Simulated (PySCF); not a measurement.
```yaml
atoms:
  - { symbol: C, position_ang: [-1.9102, 1.4285, -1.0016] }
  - { symbol: C, position_ang: [-1.7470, 0.7768, -0.0084] }
  - { symbol: C, position_ang: [-1.4604, -0.0227, 1.1490] }
  - { symbol: As, position_ang: [0.3432, -0.9160, 1.0566] }
  - { symbol: C, position_ang: [0.1926, -1.6182, -0.7753] }
  - { symbol: C, position_ang: [1.3491, 0.7481, 0.5587] }
  - { symbol: C, position_ang: [2.6296, 0.3764, 0.0528] }
  - { symbol: N, position_ang: [3.6432, 0.0344, -0.3564] }
  - { symbol: H, position_ang: [-2.1101, 2.0113, -1.8512] }
  - { symbol: H, position_ang: [-1.4897, 0.5987, 2.0504] }
  - { symbol: H, position_ang: [-2.2126, -0.8103, 1.2549] }
  - { symbol: H, position_ang: [1.1821, -1.8868, -1.1431] }
  - { symbol: H, position_ang: [-0.2441, -0.8714, -1.4378] }
  - { symbol: H, position_ang: [-0.4307, -2.5122, -0.7908] }
  - { symbol: H, position_ang: [1.4734, 1.3859, 1.4381] }
  - { symbol: H, position_ang: [0.7838, 1.2864, -0.2074] }
```

Geometry: GFN2-xTB.

These are results of B3LYP/def2-SVPD, SCF density, gas phase (PySCF 2.14.0), not measurements.

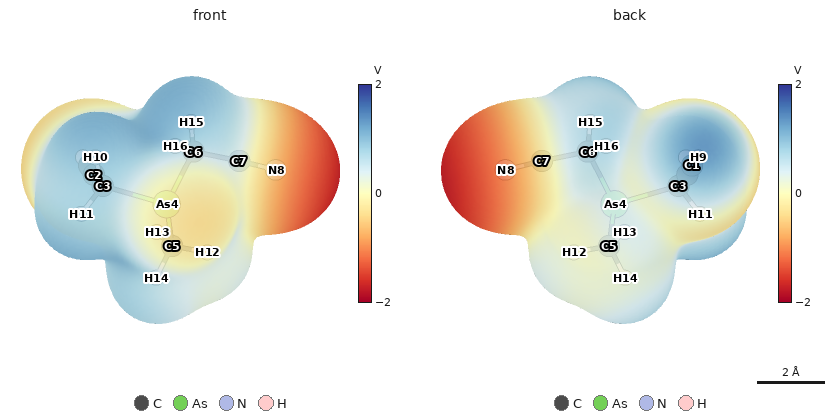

C6H8AsN (SMILES C#CC[As](C)CC#N). The electrostatic potential painted on the density surface at 0.001 e/bohr³, seen from the front and from behind; red is negative and blue positive.

Which sites attract a positive test charge, and which a negative one?

A positive charge is drawn to the negative regions and a negative charge to the positive ones. The most negative region (about −1.7 V) lies over N8, the most positive (about +1.3 V) over H9. N8 is a likely acceptor of a hydrogen bond.

What dipole moment does the calculation give?

Its dipole moment is 4.28 D.

The TDDFT B3LYP/def2-SVPD run behind this (16 atoms in its input) took 84 s on one thread of Arm Neoverse V1, with a peak memory of 1 GiB. The host was shared with other jobs, which can slow a run.
